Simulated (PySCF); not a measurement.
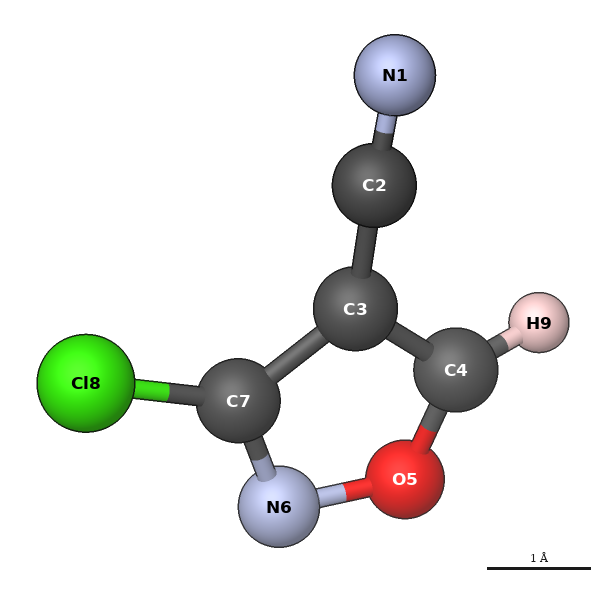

Atoms carry their numbers in the input. Geometry: a frame of a GFN2-xTB molecular-dynamics simulation, not a minimum.

Give these bond angles: N1–C2–C3, C2–C3–C4, C2–C3–C7, C4–C3–C7, C3–C4–O5, C3–C4–H9, O5–C4–H9, C4–O5–N6, O5–N6–C7, C3–C7–N6, C3–C7–Cl8, N6–C7–Cl8.

```tsv
angle	degrees
N1–C2–C3	168.4
C2–C3–C4	124.3
C2–C3–C7	134.7
C4–C3–C7	100.9
C3–C4–O5	110.2
C3–C4–H9	128.0
O5–C4–H9	114.8
C4–O5–N6	110.9
O5–N6–C7	107.3
C3–C7–N6	109.5
C3–C7–Cl8	124.1
N6–C7–Cl8	125.9
```

The PBE0/pcSseg-1 NMR shielding run behind this (9 atoms in its input) needed 36 s (wall time) on one thread (processor not recorded).
